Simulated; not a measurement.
Run report: C₂H₉Si, molecular dynamics (part 1 of 5)

C₂H₉Si, multiplicity 2, computed with UKS PBE-D4/6-31G*.

It belongs to a series of runs on one base structure; here: dynamics from the highest image of the converged band.

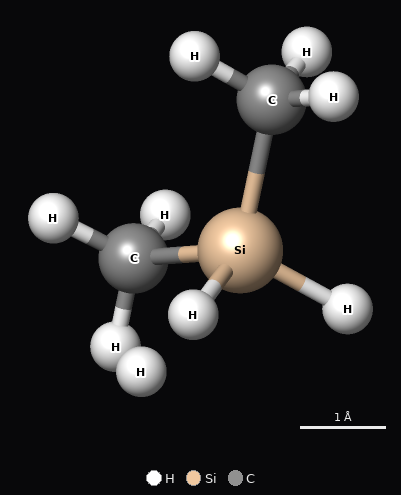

Figure 1. The starting structure (ball-and-stick view, seen at a tilt). Bond lengths as drawn: C–H 1.10 Å, C–Si 1.89 Å and H–Si 1.51 to 1.55 Å.

## Input
```yaml
crystal:
  periodic: [false, false, false]
  atoms:
    - { symbol: H, position_ang: [0.892246, -0.998579, 1.153122] }
    - { symbol: Si, position_ang: [-0.209034, -0.492037, 0.189525] }
    - { symbol: C, position_ang: [0.515459, -0.347897, -1.554373] }
    - { symbol: C, position_ang: [-0.865607, 1.166271, 0.826308] }
    - { symbol: H, position_ang: [1.991672, -1.396737, 2.065642] }
    - { symbol: H, position_ang: [-1.311238, -1.518834, 0.203007] }
    - { symbol: H, position_ang: [1.349023, 0.374422, -1.577537] }
    - { symbol: H, position_ang: [0.89785, -1.319958, -1.907965] }
    - { symbol: H, position_ang: [-0.251472, -0.004239, -2.270114] }
    - { symbol: H, position_ang: [-0.064304, 1.92414, 0.85305] }
    - { symbol: H, position_ang: [-1.274225, 1.067426, 1.84582] }
    - { symbol: H, position_ang: [-1.670471, 1.546119, 0.173315] }
magnetization:
  spin_polarized: true
  initial_magnetization: 1
basis:
  gaussian: { orbitals: "6-31G*" }
hamiltonian:
  xc: pbe
  dispersion: d4
md:
  timestep: 0.5
  n_steps: 200
  ensemble: nve
  temperature: 300.0
  initial_velocities: maxwell_boltzmann
  seed: 11828
```

Hardware: 2 threads of Intel Xeon @ 2.50GHz (Skylake/Cascade Lake), 16 GiB of memory available, shared host.

Command:
```bash
dft run input.yaml --threads 2 --pin off --max-ram 3072MiB --backend cpu --events-out ev --progress --plain --runs-dir out
```

## Output
```
Engine: dft, x86_64-unknown-linux-gnu
Functional definition: PBE
  parameter kappa = 0.804
  parameter beta = 0.06672455060314922
  exchange = pbe_x(kappa = kappa, mu = beta*pi^2/3)
  correlation = pbe_c(beta = beta)
948 factors; their error is unknown
mean field evaluation 1: about -10077.8942 eV, gradient 4.6e1 eV
mean field evaluation 2: about -10064.0937 eV, gradient 6.4e1 eV
mean field evaluation 4: about -10088.0032 eV, gradient 1.8e0 eV
mean field evaluation 8: about -10088.0228 eV, gradient 9.5e-2 eV
mean field evaluation 16: about -10087.9551 eV, gradient 6.2e-5 eV
mean field -10087.95508069 eV, -370.7255113537 hartree, gradient 6.2e-5 eV, S^2 0.752139; 0 other end points of the search recorded, 0 dependent functions left out
the calculation of the forces begins
reference -10087.95511248 eV, -370.7255125221 hartree; 18, 17 occupied and 49, 50 virtual orbitals, 948 factors
md step     0: t =     0.00 fs  T =   300.0 K  F+E_penalty+E_count = -10088.14804557 eV  E_kin = 0.387780 eV  conserved = -10087.76026557 eV  (27 SCF iters)
these checks for a lower state are left out or cut short: starts, cluster_reference, orbital_swaps, neighbouring_geometries, increment
948 factors; their error is unknown
mean field -10087.94073591 eV, -370.7249841929 hartree, gradient 1.4e-5 eV, S^2 0.752251; 0 other end points of the search recorded, 0 dependent functions left out
the calculation of the forces begins
reference -10087.94076770 eV, -370.7249853610 hartree; 18, 17 occupied and 49, 50 virtual orbitals, 948 factors
md step     1: t =     0.50 fs  T =   289.1 K  F+E_penalty+E_count = -10088.13389277 eV  E_kin = 0.373723 eV  conserved = -10087.76016955 eV  (29 SCF iters, 3 dispersion substeps)
[... from here on the SCF iterations and repeated set-up lines of each step are left out, up to the last step ...]
md step     2: t =     1.00 fs  T =   259.0 K  F+E_penalty+E_count = -10088.09427843 eV  E_kin = 0.334794 eV  conserved = -10087.75948432 eV  (29 SCF iters, 3 dispersion substeps)
md step     3: t =     1.50 fs  T =   218.3 K  F+E_penalty+E_count = -10088.04056971 eV  E_kin = 0.282194 eV  conserved = -10087.75837560 eV  (29 SCF iters, 3 dispersion substeps)
md step     4: t =     2.00 fs  T =   180.3 K  F+E_penalty+E_count = -10087.99031145 eV  E_kin = 0.233012 eV  conserved = -10087.75729919 eV  (29 SCF iters, 3 dispersion substeps)
md step     5: t =     2.50 fs  T =   157.4 K  F+E_penalty+E_count = -10087.96019127 eV  E_kin = 0.203398 eV  conserved = -10087.75679296 eV  (29 SCF iters, 3 dispersion substeps)
md step     6: t =     3.00 fs  T =   155.4 K  F+E_penalty+E_count = -10087.95801146 eV  E_kin = 0.200899 eV  conserved = -10087.75711215 eV  (29 SCF iters, 3 dispersion substeps)
md step     7: t =     3.50 fs  T =   170.9 K  F+E_penalty+E_count = -10087.97891955 eV  E_kin = 0.220882 eV  conserved = -10087.75803707 eV  (30 SCF iters, 3 dispersion substeps)
md step     8: t =     4.00 fs  T =   193.1 K  F+E_penalty+E_count = -10088.00861917 eV  E_kin = 0.249567 eV  conserved = -10087.75905254 eV  (30 SCF iters, 3 dispersion substeps)
md step     9: t =     4.50 fs  T =   209.9 K  F+E_penalty+E_count = -10088.03103231 eV  E_kin = 0.271324 eV  conserved = -10087.75970821 eV  (29 SCF iters, 3 dispersion substeps)
md step    10: t =     5.00 fs  T =   213.1 K  F+E_penalty+E_count = -10088.03524589 eV  E_kin = 0.275417 eV  conserved = -10087.75982891 eV  (29 SCF iters, 3 dispersion substeps)
md step    11: t =     5.50 fs  T =   200.4 K  F+E_penalty+E_count = -10088.01848491 eV  E_kin = 0.258992 eV  conserved = -10087.75949301 eV  (30 SCF iters, 3 dispersion substeps)
md step    12: t =     6.00 fs  T =   175.1 K  F+E_penalty+E_count = -10087.98521186 eV  E_kin = 0.226314 eV  conserved = -10087.75889790 eV  (29 SCF iters, 3 dispersion substeps)
md step    13: t =     6.50 fs  T =   143.9 K  F+E_penalty+E_count = -10087.94423200 eV  E_kin = 0.185987 eV  conserved = -10087.75824462 eV  (30 SCF iters, 3 dispersion substeps)
md step    14: t =     7.00 fs  T =   114.4 K  F+E_penalty+E_count = -10087.90556104 eV  E_kin = 0.147877 eV  conserved = -10087.75768435 eV  (31 SCF iters, 3 dispersion substeps)
md step    15: t =     7.50 fs  T =    93.3 K  F+E_penalty+E_count = -10087.87795984 eV  E_kin = 0.120649 eV  conserved = -10087.75731104 eV  (31 SCF iters, 3 dispersion substeps)
md step    16: t =     8.00 fs  T =    85.2 K  F+E_penalty+E_count = -10087.86733917 eV  E_kin = 0.110167 eV  conserved = -10087.75717260 eV  (26 SCF iters, 3 dispersion substeps)
md step    17: t =     8.50 fs  T =    91.8 K  F+E_penalty+E_count = -10087.87591214 eV  E_kin = 0.118628 eV  conserved = -10087.75728429 eV  (24 SCF iters, 3 dispersion substeps)
md step    18: t =     9.00 fs  T =   111.6 K  F+E_penalty+E_count = -10087.90191580 eV  E_kin = 0.144281 eV  conserved = -10087.75763480 eV  (29 SCF iters, 3 dispersion substeps)
md step    19: t =     9.50 fs  T =   140.5 K  F+E_penalty+E_count = -10087.93981454 eV  E_kin = 0.181632 eV  conserved = -10087.75818258 eV  (30 SCF iters, 3 dispersion substeps)
md step    20: t =    10.00 fs  T =   171.9 K  F+E_penalty+E_count = -10087.98103777 eV  E_kin = 0.222195 eV  conserved = -10087.75884309 eV  (30 SCF iters, 3 dispersion substeps)
md step    21: t =    10.50 fs  T =   198.0 K  F+E_penalty+E_count = -10088.01542650 eV  E_kin = 0.255952 eV  conserved = -10087.75947490 eV  (31 SCF iters, 3 dispersion substeps)
md step    22: t =    11.00 fs  T =   211.7 K  F+E_penalty+E_count = -10088.03355971 eV  E_kin = 0.273680 eV  conserved = -10087.75987951 eV  (29 SCF iters, 3 dispersion substeps)
md step    23: t =    11.50 fs  T =   208.9 K  F+E_penalty+E_count = -10088.02986764 eV  E_kin = 0.270021 eV  conserved = -10087.75984655 eV  (29 SCF iters, 3 dispersion substeps)
md step    24: t =    12.00 fs  T =   190.7 K  F+E_penalty+E_count = -10088.00575567 eV  E_kin = 0.246492 eV  conserved = -10087.75926365 eV  (29 SCF iters, 3 dispersion substeps)
md step    25: t =    12.50 fs  T =   164.6 K  F+E_penalty+E_count = -10087.97104549 eV  E_kin = 0.212787 eV  conserved = -10087.75825834 eV  (28 SCF iters, 3 dispersion substeps)
md step    26: t =    13.00 fs  T =   142.7 K  F+E_penalty+E_count = -10087.94172170 eV  E_kin = 0.184476 eV  conserved = -10087.75724611 eV  (29 SCF iters, 3 dispersion substeps)
md step    27: t =    13.50 fs  T =   136.7 K  F+E_penalty+E_count = -10087.93349581 eV  E_kin = 0.176747 eV  conserved = -10087.75674897 eV  (28 SCF iters, 3 dispersion substeps)
md step    28: t =    14.00 fs  T =   152.4 K  F+E_penalty+E_count = -10087.95400911 eV  E_kin = 0.196964 eV  conserved = -10087.75704498 eV  (28 SCF iters, 3 dispersion substeps)
md step    29: t =    14.50 fs  T =   186.3 K  F+E_penalty+E_count = -10087.99874379 eV  E_kin = 0.240789 eV  conserved = -10087.75795471 eV  (29 SCF iters, 3 dispersion substeps)
md step    30: t =    15.00 fs  T =   228.0 K  F+E_penalty+E_count = -10088.05365462 eV  E_kin = 0.294667 eV  conserved = -10087.75898733 eV  (29 SCF iters, 3 dispersion substeps)
md step    31: t =    15.50 fs  T =   265.2 K  F+E_penalty+E_count = -10088.10247579 eV  E_kin = 0.342789 eV  conserved = -10087.75968630 eV  (29 SCF iters, 3 dispersion substeps)
md step    32: t =    16.00 fs  T =   289.2 K  F+E_penalty+E_count = -10088.13373712 eV  E_kin = 0.373878 eV  conserved = -10087.75985878 eV  (29 SCF iters, 3 dispersion substeps)
md step    33: t =    16.50 fs  T =   297.4 K  F+E_penalty+E_count = -10088.14399841 eV  E_kin = 0.384421 eV  conserved = -10087.75957775 eV  (30 SCF iters, 3 dispersion substeps)
md step    34: t =    17.00 fs  T =   292.4 K  F+E_penalty+E_count = -10088.13704851 eV  E_kin = 0.377986 eV  conserved = -10087.75906215 eV  (29 SCF iters, 3 dispersion substeps)
md step    35: t =    17.50 fs  T =   280.2 K  F+E_penalty+E_count = -10088.12075903 eV  E_kin = 0.362198 eV  conserved = -10087.75856084 eV  (29 SCF iters, 3 dispersion substeps)
md step    36: t =    18.00 fs  T =   266.9 K  F+E_penalty+E_count = -10088.10326773 eV  E_kin = 0.344976 eV  conserved = -10087.75829184 eV  (29 SCF iters, 3 dispersion substeps)
md step    37: t =    18.50 fs  T =   255.2 K  F+E_penalty+E_count = -10088.08829840 eV  E_kin = 0.329927 eV  conserved = -10087.75837178 eV  (29 SCF iters, 3 dispersion substeps)
md step    38: t =    19.00 fs  T =   244.9 K  F+E_penalty+E_count = -10088.07519476 eV  E_kin = 0.316512 eV  conserved = -10087.75868232 eV  (30 SCF iters, 3 dispersion substeps)
md step    39: t =    19.50 fs  T =   238.6 K  F+E_penalty+E_count = -10088.06748001 eV  E_kin = 0.308406 eV  conserved = -10087.75907376 eV  (29 SCF iters, 3 dispersion substeps)
md step    40: t =    20.00 fs  T =   233.1 K  F+E_penalty+E_count = -10088.06024828 eV  E_kin = 0.301310 eV  conserved = -10087.75893856 eV  (30 SCF iters, 3 dispersion substeps)
md step    41: t =    20.50 fs  T =   231.6 K  F+E_penalty+E_count = -10088.05740881 eV  E_kin = 0.299369 eV  conserved = -10087.75803956 eV  (30 SCF iters, 3 dispersion substeps)
md step    42: t =    21.00 fs  T =   245.1 K  F+E_penalty+E_count = -10088.07398441 eV  E_kin = 0.316810 eV  conserved = -10087.75717472 eV  (31 SCF iters, 3 dispersion substeps)
md step    43: t =    21.50 fs  T =   282.5 K  F+E_penalty+E_count = -10088.12280199 eV  E_kin = 0.365097 eV  conserved = -10087.75770498 eV  (29 SCF iters, 3 dispersion substeps)
md step    44: t =    22.00 fs  T =   337.4 K  F+E_penalty+E_count = -10088.19574543 eV  E_kin = 0.436089 eV  conserved = -10087.75965623 eV  (29 SCF iters, 3 dispersion substeps)
md step    45: t =    22.50 fs  T =   388.7 K  F+E_penalty+E_count = -10088.26390758 eV  E_kin = 0.502466 eV  conserved = -10087.76144125 eV  (29 SCF iters, 3 dispersion substeps)
md step    46: t =    23.00 fs  T =   416.3 K  F+E_penalty+E_count = -10088.29984769 eV  E_kin = 0.538045 eV  conserved = -10087.76180245 eV  (30 SCF iters, 3 dispersion substeps)
md step    47: t =    23.50 fs  T =   414.5 K  F+E_penalty+E_count = -10088.29666208 eV  E_kin = 0.535845 eV  conserved = -10087.76081678 eV  (30 SCF iters, 3 dispersion substeps)
md step    48: t =    24.00 fs  T =   394.4 K  F+E_penalty+E_count = -10088.26920514 eV  E_kin = 0.509850 eV  conserved = -10087.75935486 eV  (30 SCF iters, 3 dispersion substeps)
md step    49: t =    24.50 fs  T =   370.7 K  F+E_penalty+E_count = -10088.23734734 eV  E_kin = 0.479174 eV  conserved = -10087.75817286 eV  (30 SCF iters, 3 dispersion substeps)
md step    50: t =    25.00 fs  T =   354.4 K  F+E_penalty+E_count = -10088.21589930 eV  E_kin = 0.458107 eV  conserved = -10087.75779205 eV  (30 SCF iters, 3 dispersion substeps)
md step    51: t =    25.50 fs  T =   349.9 K  F+E_penalty+E_count = -10088.21040279 eV  E_kin = 0.452316 eV  conserved = -10087.75808651 eV  (30 SCF iters, 3 dispersion substeps)
md step    52: t =    26.00 fs  T =   353.4 K  F+E_penalty+E_count = -10088.21539654 eV  E_kin = 0.456745 eV  conserved = -10087.75865128 eV  (30 SCF iters, 3 dispersion substeps)
md step    53: t =    26.50 fs  T =   358.7 K  F+E_penalty+E_count = -10088.22279827 eV  E_kin = 0.463718 eV  conserved = -10087.75908000 eV  (30 SCF iters, 3 dispersion substeps)
md step    54: t =    27.00 fs  T =   361.3 K  F+E_penalty+E_count = -10088.22610915 eV  E_kin = 0.467009 eV  conserved = -10087.75910011 eV  (30 SCF iters, 3 dispersion substeps)
md step    55: t =    27.50 fs  T =   360.4 K  F+E_penalty+E_count = -10088.22457367 eV  E_kin = 0.465866 eV  conserved = -10087.75870727 eV  (31 SCF iters, 3 dispersion substeps)
md step    56: t =    28.00 fs  T =   360.2 K  F+E_penalty+E_count = -10088.22367795 eV  E_kin = 0.465578 eV  conserved = -10087.75810025 eV  (31 SCF iters, 3 dispersion substeps)
md step    57: t =    28.50 fs  T =   367.3 K  F+E_penalty+E_count = -10088.23230648 eV  E_kin = 0.474712 eV  conserved = -10087.75759459 eV  (31 SCF iters, 3 dispersion substeps)
md step    58: t =    29.00 fs  T =   386.8 K  F+E_penalty+E_count = -10088.25755444 eV  E_kin = 0.499941 eV  conserved = -10087.75761367 eV  (30 SCF iters, 3 dispersion substeps)
md step    59: t =    29.50 fs  T =   415.4 K  F+E_penalty+E_count = -10088.29549147 eV  E_kin = 0.536996 eV  conserved = -10087.75849553 eV  (31 SCF iters, 3 dispersion substeps)
md step    60: t =    30.00 fs  T =   446.6 K  F+E_penalty+E_count = -10088.33723845 eV  E_kin = 0.577310 eV  conserved = -10087.75992797 eV  (31 SCF iters, 3 dispersion substeps)
md step    61: t =    30.50 fs  T =   472.1 K  F+E_penalty+E_count = -10088.37254213 eV  E_kin = 0.610227 eV  conserved = -10087.76231541 eV  (30 SCF iters, 3 dispersion substeps)
md step    62: t =    31.00 fs  T =   467.0 K  F+E_penalty+E_count = -10088.36699800 eV  E_kin = 0.603685 eV  conserved = -10087.76331319 eV  (31 SCF iters, 3 dispersion substeps)
md step    63: t =    31.50 fs  T =   429.1 K  F+E_penalty+E_count = -10088.31498337 eV  E_kin = 0.554710 eV  conserved = -10087.76027316 eV  (31 SCF iters, 3 dispersion substeps)
md step    64: t =    32.00 fs  T =   398.2 K  F+E_penalty+E_count = -10088.26967210 eV  E_kin = 0.514708 eV  conserved = -10087.75496453 eV  (31 SCF iters, 3 dispersion substeps)
md step    65: t =    32.50 fs  T =   427.8 K  F+E_penalty+E_count = -10088.30799659 eV  E_kin = 0.552921 eV  conserved = -10087.75507539 eV  (30 SCF iters, 3 dispersion substeps)
md step    66: t =    33.00 fs  T =   515.4 K  F+E_penalty+E_count = -10088.42746430 eV  E_kin = 0.666143 eV  conserved = -10087.76132124 eV  (29 SCF iters, 3 dispersion substeps)
md step    67: t =    33.50 fs  T =   597.3 K  F+E_penalty+E_count = -10088.53777569 eV  E_kin = 0.772026 eV  conserved = -10087.76575011 eV  (29 SCF iters, 3 dispersion substeps)
md step    68: t =    34.00 fs  T =   620.2 K  F+E_penalty+E_count = -10088.56699906 eV  E_kin = 0.801689 eV  conserved = -10087.76531017 eV  (31 SCF iters, 3 dispersion substeps)
md step    69: t =    34.50 fs  T =   581.1 K  F+E_penalty+E_count = -10088.51345430 eV  E_kin = 0.751117 eV  conserved = -10087.76233754 eV  (31 SCF iters, 3 dispersion substeps)
md step    70: t =    35.00 fs  T =   511.6 K  F+E_penalty+E_count = -10088.42077863 eV  E_kin = 0.661287 eV  conserved = -10087.75949187 eV  (31 SCF iters, 3 dispersion substeps)
md step    71: t =    35.50 fs  T =   441.2 K  F+E_penalty+E_count = -10088.32759230 eV  E_kin = 0.570353 eV  conserved = -10087.75723967 eV  (32 SCF iters, 3 dispersion substeps)
md step    72: t =    36.00 fs  T =   392.1 K  F+E_penalty+E_count = -10088.26282237 eV  E_kin = 0.506816 eV  conserved = -10087.75600669 eV  (32 SCF iters, 3 dispersion substeps)
md step    73: t =    36.50 fs  T =   381.8 K  F+E_penalty+E_count = -10088.24952712 eV  E_kin = 0.493531 eV  conserved = -10087.75599655 eV  (31 SCF iters, 3 dispersion substeps)
md step    74: t =    37.00 fs  T =   411.8 K  F+E_penalty+E_count = -10088.28914608 eV  E_kin = 0.532335 eV  conserved = -10087.75681113 eV  (31 SCF iters, 3 dispersion substeps)
md step    75: t =    37.50 fs  T =   472.4 K  F+E_penalty+E_count = -10088.36872378 eV  E_kin = 0.610579 eV  conserved = -10087.75814489 eV  (31 SCF iters, 3 dispersion substeps)
md step    76: t =    38.00 fs  T =   545.1 K  F+E_penalty+E_count = -10088.46462214 eV  E_kin = 0.704614 eV  conserved = -10087.76000781 eV  (31 SCF iters, 3 dispersion substeps)
md step    77: t =    38.50 fs  T =   607.8 K  F+E_penalty+E_count = -10088.54744038 eV  E_kin = 0.785592 eV  conserved = -10087.76184807 eV  (31 SCF iters, 3 dispersion substeps)
md step    78: t =    39.00 fs  T =   643.1 K  F+E_penalty+E_count = -10088.59584703 eV  E_kin = 0.831223 eV  conserved = -10087.76462396 eV  (31 SCF iters, 3 dispersion substeps)
md step    79: t =    39.50 fs  T =   621.5 K  F+E_penalty+E_count = -10088.56979204 eV  E_kin = 0.803411 eV  conserved = -10087.76638071 eV  (30 SCF iters, 3 dispersion substeps)
md step    80: t =    40.00 fs  T =   533.2 K  F+E_penalty+E_count = -10088.45257921 eV  E_kin = 0.689160 eV  conserved = -10087.76341879 eV  (30 SCF iters, 3 dispersion substeps)
md step    81: t =    40.50 fs  T =   423.0 K  F+E_penalty+E_count = -10088.30194319 eV  E_kin = 0.546775 eV  conserved = -10087.75516867 eV  (30 SCF iters, 3 dispersion substeps)
md step    82: t =    41.00 fs  T =   379.3 K  F+E_penalty+E_count = -10088.24169089 eV  E_kin = 0.490262 eV  conserved = -10087.75142911 eV  (31 SCF iters, 3 dispersion substeps)
md step    83: t =    41.50 fs  T =   437.9 K  F+E_penalty+E_count = -10088.32404144 eV  E_kin = 0.566075 eV  conserved = -10087.75796600 eV  (30 SCF iters, 3 dispersion substeps)
md step    84: t =    42.00 fs  T =   535.7 K  F+E_penalty+E_count = -10088.45699554 eV  E_kin = 0.692383 eV  conserved = -10087.76461237 eV  (29 SCF iters, 3 dispersion substeps)
md step    85: t =    42.50 fs  T =   595.7 K  F+E_penalty+E_count = -10088.53517407 eV  E_kin = 0.769944 eV  conserved = -10087.76522979 eV  (29 SCF iters, 3 dispersion substeps)
md step    86: t =    43.00 fs  T =   598.0 K  F+E_penalty+E_count = -10088.53566237 eV  E_kin = 0.772974 eV  conserved = -10087.76268815 eV  (29 SCF iters, 3 dispersion substeps)
md step    87: t =    43.50 fs  T =   564.9 K  F+E_penalty+E_count = -10088.49051290 eV  E_kin = 0.730210 eV  conserved = -10087.76030273 eV  (30 SCF iters, 3 dispersion substeps)
md step    88: t =    44.00 fs  T =   521.6 K  F+E_penalty+E_count = -10088.43310032 eV  E_kin = 0.674198 eV  conserved = -10087.75890250 eV  (31 SCF iters, 3 dispersion substeps)
md step    89: t =    44.50 fs  T =   481.5 K  F+E_penalty+E_count = -10088.38027937 eV  E_kin = 0.622374 eV  conserved = -10087.75790559 eV  (30 SCF iters, 3 dispersion substeps)
md step    90: t =    45.00 fs  T =   458.8 K  F+E_penalty+E_count = -10088.35049671 eV  E_kin = 0.593094 eV  conserved = -10087.75740274 eV  (30 SCF iters, 3 dispersion substeps)
md step    91: t =    45.50 fs  T =   461.2 K  F+E_penalty+E_count = -10088.35339733 eV  E_kin = 0.596152 eV  conserved = -10087.75724536 eV  (30 SCF iters, 3 dispersion substeps)
md step    92: t =    46.00 fs  T =   489.6 K  F+E_penalty+E_count = -10088.39062430 eV  E_kin = 0.632860 eV  conserved = -10087.75776410 eV  (30 SCF iters, 3 dispersion substeps)
md step    93: t =    46.50 fs  T =   536.6 K  F+E_penalty+E_count = -10088.45271107 eV  E_kin = 0.693629 eV  conserved = -10087.75908179 eV  (30 SCF iters, 3 dispersion substeps)
md step    94: t =    47.00 fs  T =   589.6 K  F+E_penalty+E_count = -10088.52426759 eV  E_kin = 0.762175 eV  conserved = -10087.76209255 eV  (30 SCF iters, 3 dispersion substeps)
md step    95: t =    47.50 fs  T =   616.3 K  F+E_penalty+E_count = -10088.56220582 eV  E_kin = 0.796603 eV  conserved = -10087.76560269 eV  (30 SCF iters, 3 dispersion substeps)
md step    96: t =    48.00 fs  T =   584.8 K  F+E_penalty+E_count = -10088.52151821 eV  E_kin = 0.755935 eV  conserved = -10087.76558293 eV  (29 SCF iters, 3 dispersion substeps)
md step    97: t =    48.50 fs  T =   509.5 K  F+E_penalty+E_count = -10088.41732044 eV  E_kin = 0.658532 eV  conserved = -10087.75878817 eV  (29 SCF iters, 3 dispersion substeps)
md step    98: t =    49.00 fs  T =   466.4 K  F+E_penalty+E_count = -10088.35566384 eV  E_kin = 0.602886 eV  conserved = -10087.75277791 eV  (30 SCF iters, 3 dispersion substeps)
md step    99: t =    49.50 fs  T =   511.8 K  F+E_penalty+E_count = -10088.41939336 eV  E_kin = 0.661610 eV  conserved = -10087.75778370 eV  (30 SCF iters, 3 dispersion substeps)
md step   100: t =    50.00 fs  T =   597.8 K  F+E_penalty+E_count = -10088.53837932 eV  E_kin = 0.772742 eV  conserved = -10087.76563743 eV  (29 SCF iters, 3 dispersion substeps)
md step   101: t =    50.50 fs  T =   638.7 K  F+E_penalty+E_count = -10088.59250492 eV  E_kin = 0.825634 eV  conserved = -10087.76687118 eV  (30 SCF iters, 3 dispersion substeps)
md step   102: t =    51.00 fs  T =   607.2 K  F+E_penalty+E_count = -10088.54832334 eV  E_kin = 0.784819 eV  conserved = -10087.76350407 eV  (30 SCF iters, 3 dispersion substeps)
md step   103: t =    51.50 fs  T =   531.6 K  F+E_penalty+E_count = -10088.44689700 eV  E_kin = 0.687184 eV  conserved = -10087.75971333 eV  (29 SCF iters, 3 dispersion substeps)
```

Time and hardware: the PBE-D4/6-31G* dynamics run behind this (12 atoms in its input) took 5.7 min (wall time) on 2 threads of Intel Xeon Platinum 8259CL (Skylake/Cascade Lake). The machine was shared, and the program was a development build.
